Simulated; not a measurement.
# Ligand exchange: GaH2F + SiH(CH3)(OH)(SiH3) → GaH2(OH) + SiH(CH3)(SiH3)F

Species: GaH2F `[F][GaH2]`, singlet; SiH(CH3)(OH)(SiH3), singlet; GaH2(OH), singlet; SiH(CH3)(SiH3)F, singlet. The partners trade F for OH: Ga–F and Si–OH bonds give way to Ga–OH and Si–F.

Shapes, held fixed at every level: PBE0-D4/def2-TZVP. Flexible molecules stand in one conformer, not always the lowest. Programs: an electronic-structure code. The zero-point and thermal change to 298 K, harmonic and unscaled (PBE0-D4/def2-TZVP), is +0.9 kJ/mol.

```tsv
level	kind	ΔH(298 K) (kJ/mol)	less CCSD(T)/def2-TZVPP
SPW92/def2-TZVPP	LDA	-16.7	-1.4
PBE0-D4/def2-TZVPP	global hybrid	-12.4	+2.9
r2SCAN0-D4/def2-TZVPP	global hybrid	-13.0	+2.3
wB97X-V/def2-TZVPP	range-separated hybrid	-12.2	+3.1
B2PLYP/def2-TZVPP	double hybrid	-14.8	+0.5
MP2/def2-SVP	perturbation theory	-9.6	+5.7
CCSD(T)/def2-SVP	coupled cluster or CI	-10.2	+5.1
CCSD(T)/def2-TZVPP	coupled cluster or CI	-15.3	0.0
```

The highest level, CCSD(T)/def2-TZVPP, gives ΔH(298 K) = -15.3 kJ/mol; the levels span -16.7 to -9.6. The column of differences is taken from that level and isn't an error. No measured value is set beside it here. Relativity is left out for Ga. Outer-core shells of Ga are correlated, in sets that cover them unevenly.

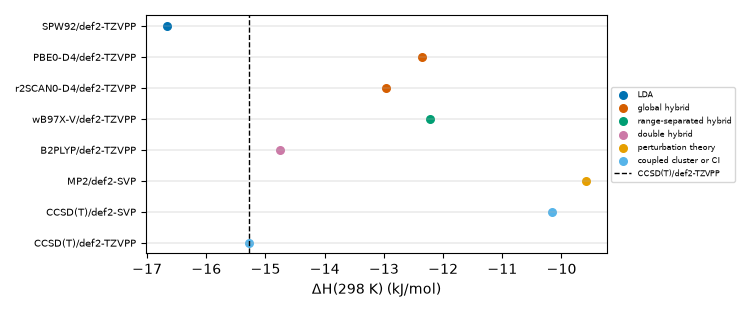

The values of the table, level by level.

Time and hardware: 32 timed runs behind this (inputs of 4 to 12 atoms) took 0.95 s to 2.4 min of wall time each (median 3.4 s), on 2 to 4 threads of Intel Xeon Platinum 8488C (where recorded). Some hosts were shared with other jobs. The program was a development build.
